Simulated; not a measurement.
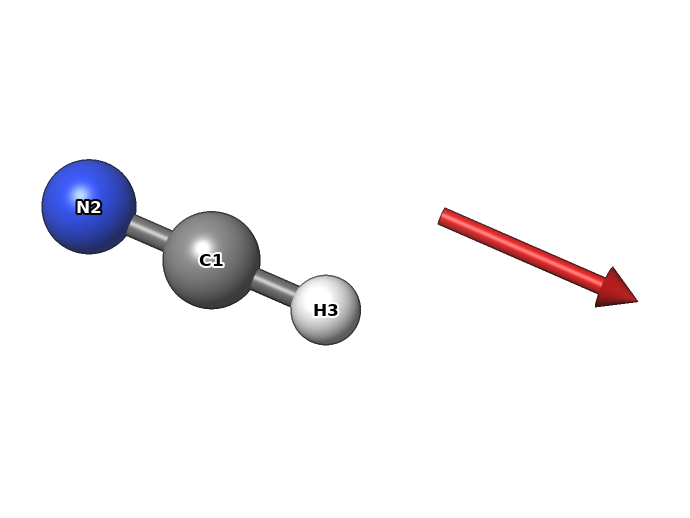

The arrow beside the molecule shows the direction of the dipole moment, from the negative to the positive end (its length means nothing). The geometry was computed by an optimisation with PBE0-D4/def2-TZVP. No frequency run is at hand to confirm it as a minimum. Properties computed with RKS PBE0-D4/def2-TZVP.

**Estimate the dipole moment.**

3.03 D; it points from the side of N2 to the side of H3 (the outermost atoms at the two ends).

Time and hardware: the PBE0-D4/def2-TZVP relaxation behind this (3 atoms in its input) took 2.1 s (wall time) on 2 threads (processor not recorded). The program was a development build.
